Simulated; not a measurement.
CH₅BFSi: several calculations on one system

### Relaxation

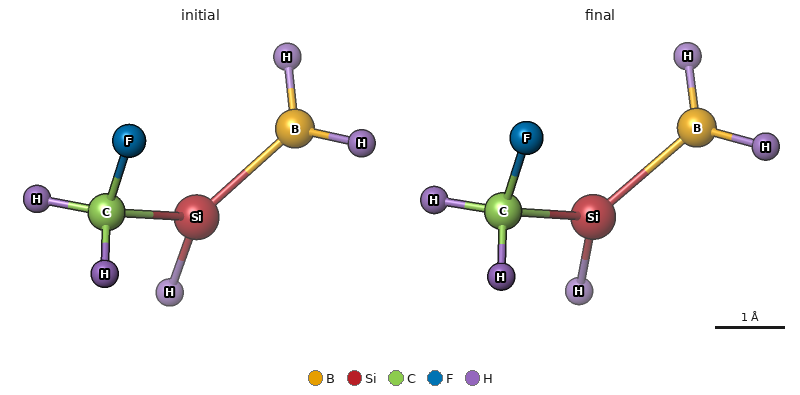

The structure of CH₅BFSi (charge +1) before (left) and after (right) a relaxation, at one scale.

A ball-and-stick model, seen from a free direction.

The run was meant to prepare an end point of a later path (torsion) calculation, from a guessed geometry; whether the relaxed structure still is that end point isn't judged here.

Method: RKS PBE-D4/6-31G. Settings: no spin polarisation; force threshold 0.015 eV/Å; at most 40 steps.

Describe what moved and what it gained.

Answer. An H atom moves most after the best rigid fit: 0.17 Å. Largest moves by element: H 0.17 Å, F 0.13 Å, C 0.08 Å, Si 0.08 Å, B 0.03 Å. Near-neighbour distances that change, for instance: B–Si 1.943 → 2.005 Å, C–F 1.373 → 1.429 Å, H–Si 1.466 → 1.514 Å, B–H 1.169 → 1.201 Å. Bond angles that change, for instance: B–Si–H 136.3° → 124.6°, C–Si–H 106.4° → 115.8°, H–B–H 117.7° → 121.9°. The energy falls by 5.88 kcal/mol in 5 geometry steps. The largest force component goes from 1.9 to 0.012 eV/Å. The run took 13 s on 1 thread of Arm Neoverse V2, on a shared host, peak memory 0.15 GiB.

### Relaxation

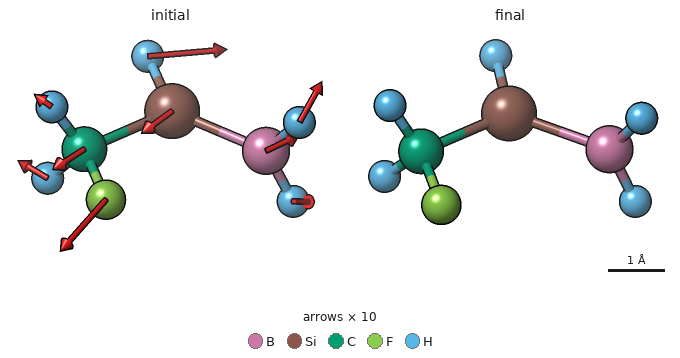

The structure of CH5BFSi (charge +1) before (left) and after (right) a relaxation, at one scale. The red arrows give the displacements, 10 times their true length.

Style: ball-and-stick. Shown from a free direction.

The run was meant to prepare an end point of a later path (torsion) calculation, from a guessed geometry; whether the relaxed structure still is that end point isn't judged here.

The calculation used an electronic-structure code, RKS PBE-D4/6-31G. Set-up: no spin polarisation; force threshold 0.015 eV/Å; at most 40 steps.

Question: Describe what moved and what it gained.

Answer: The energy falls by 0.266 eV in 11 accepted moves (12 points after the start). The largest force component goes from 2.3 to 0.0018 eV/Å. The line search rejected the trial step at point 10 of the run, counted from 0. The largest move after the best rigid fit is that of an H atom, 0.15 Å. By element the largest moves are H 0.15 Å, F 0.15 Å, C 0.08 Å, Si 0.08 Å, B 0.08 Å. Near-neighbour distances that change, for instance: B–Si 1.943 → 2.005 Å, C–F 1.373 → 1.427 Å, H–Si 1.466 → 1.515 Å, B–H 1.169 → 1.201 Å. Among the angles between lasting bonds that change: B–Si–H 136.3° → 123.6°, C–Si–H 106.4° → 114.9°, H–B–H 117.7° → 121.9°.

### Path

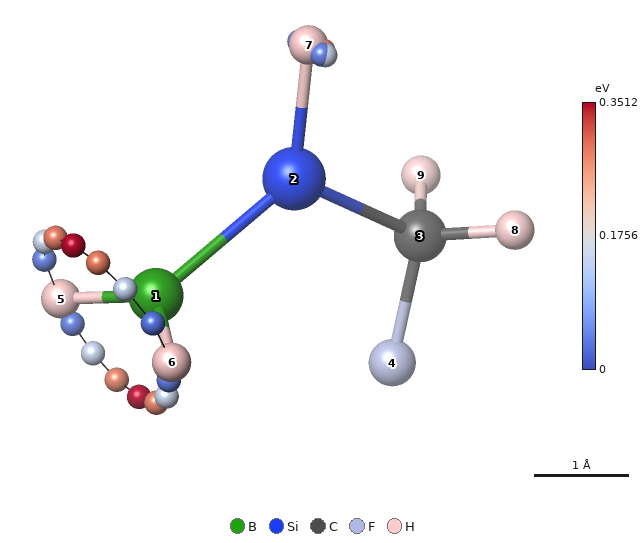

A nudged-elastic-band calculation for CH$_{5}$BFSi (charge +1). Images are numbered from 0 (start) to 8 (end). The start is drawn whole; smaller spheres mark the moving atoms (H) in the later images, joined by lines and coloured by the energy of the image relative to the start. A ball-and-stick model, seen at a tilt.

Level of theory: RKS PBE-D4/6-31G. Settings: 7 movable images; climbing image; force threshold 0.05 eV/Å; iteration limit 60; starting path by image-dependent pair potential.

Describe the path and its energy.

The motion is a rotation about the B1–Si2 bond by about 180°. No bond forms or breaks between the ends. Bond angles that change up to the highest image, for instance: H5–B1–H6 121.9° → 126.9°, B1–Si2–C3 119.6° → 123.7°. The two ends have nearly the same energy, and the highest point, image 4, lies 0.35 eV above the start. The band converged in 5 iterations, with a climbing image at the top. At the top, the vibrational analysis gives one imaginary mode (327i cm⁻¹), as a transition state must have.

Cost: 66 s on 1 thread of Arm Neoverse V2, with other jobs on the host, peak memory 0.1 GiB.
